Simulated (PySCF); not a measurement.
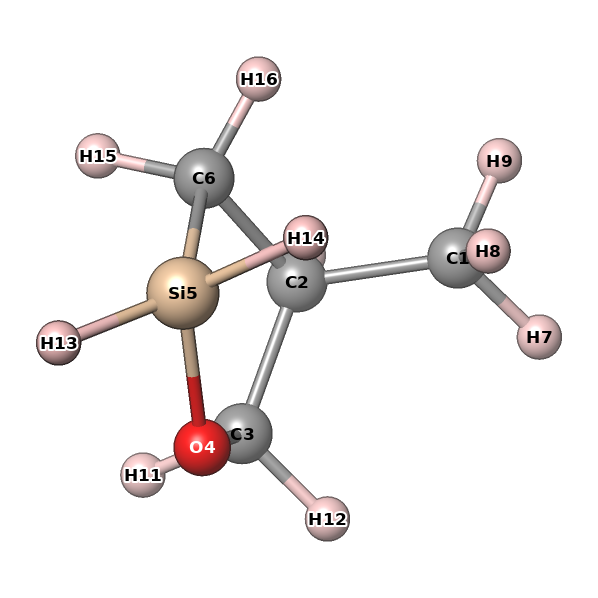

C3 lies behind O4. The molecule seen a little off the O4–C3 bond, O4 in front. Depth is shown by fading: the farther an atom, the more it takes the colour of the background. Geometry: a frame of a GFN2-xTB molecular-dynamics simulation, not a minimum.

What is the torsion angle Si5–O4–C3–C2? The sign is positive where the front bond must turn clockwise to cover the back bond.

Answer. 16°, synperiplanar.

The PBE0/pcSseg-1 NMR shielding run behind this (16 atoms in its input) needed 46 s (wall time) on one thread (processor not recorded).
